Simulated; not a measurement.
Single-point calculation of CO

The run: single-point calculation of CO. Method and program: CCSD(T)/pcseg-1, RHF.

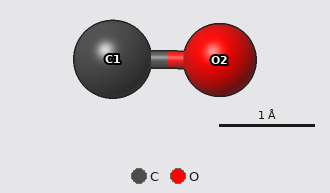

*The structure (ball-and-stick view, seen at a tilt; atoms are numbered from 1 in the order of the input).*

Bond lengths as drawn: C–O 1.13 Å.

Input
```yaml
crystal:
  periodic: [false, false, false]
  atoms:
    - {symbol: C, position_ang: [2.768980, 2.238770, 0.514570]}
    - {symbol: O, position_ang: [1.801040, 1.740210, 0.806780]}
basis:
  gaussian:
    orbitals: pcseg-1.json
correlation:
  method: ccsd_t
  frozen_orbitals: {C: 1, O: 1}
scf:
  omitted_lower_state_checks: [cluster_reference, increment]
```

Command:
```bash
dft run in.yaml --threads 1 --pin off --max-ram 2610MiB --events-out events.jsonl --progress --plain --runs-dir runs
```

Log
```
Functional definition: HF
  name "HF"
  exchange = exact_x
  correlation = 0
these checks for a lower state are left out or cut short: cluster_reference, increment
286 factors; integrals over basis functions are off by at most 6.8e-4 eV
mean field evaluation 1: about -3065.8323 eV, gradient 2.5e1 eV
mean field evaluation 2: about -3065.8372 eV, gradient 2.5e1 eV
mean field evaluation 4: about -3067.0051 eV, gradient 1.7e0 eV
mean field evaluation 8: about -3067.0137 eV, gradient 4.0e-5 eV
mean field -3067.01369265 eV, -112.7106743083 hartree, gradient 8.0e-7 eV, S^2 0.000000; 0 other end points of the search recorded, 0 dependent functions left out
2 core orbitals not correlated: weight in the atoms' cores, before any rotation towards them, 1.000 or more for the frozen orbitals, at most 0.000 for the correlated occupied ones
reference -3067.01369265 eV, -112.7106743083 hartree; 5, 5 occupied and 21, 21 virtual orbitals, 286 factors
second order -7.82463074 eV of doubles, -0.00000000 eV of singles
cycle   1  -7.60949194 eV  change    2.2e-1 eV  update   9.3e-2
cycle   2  -7.90299275 eV  change   -2.9e-1 eV  update   2.9e-2
cycle   3  -7.98191902 eV  change   -7.9e-2 eV  update   1.4e-2
cycle   4  -7.97377862 eV  change    8.1e-3 eV  update   2.3e-3
cycle   5  -7.97493309 eV  change   -1.2e-3 eV  update   7.5e-4
cycle   6  -7.97507482 eV  change   -1.4e-4 eV  update   1.4e-4
cycle   7  -7.97505148 eV  change    2.3e-5 eV  update   2.8e-5
cycle   8  -7.97504711 eV  change    4.4e-6 eV  update   7.4e-6
perturbative correction -0.28307579 eV, -0.0104028433 hartree
Total energy: -3075.27181555 eV, -113.0141547273 hartree
Checks for a lower state left out: cluster_reference, increment
```

Key numbers

```tsv
quantity	value
outcome	converged
total energy	−113.014155 hartree
SCF energy	−112.710674 hartree
MP2 energy	−112.998224 hartree
CCSD energy	−113.003752 hartree
correlation energy	−0.303480 hartree
(T) correction	−0.010403 hartree
basis functions	28
T1 diagnostic	0.019
SCF solution under orbital rotations	stable
hardware	1 thread of Intel Xeon @ 2.70GHz, 189 GiB of memory available, shared host
peak memory	0.081 GiB
```

The run behind this (2 atoms in its input) took 0.4 s of wall time on one thread of Intel Xeon at 2.7 GHz. The machine was shared with other jobs. The program was a development build.
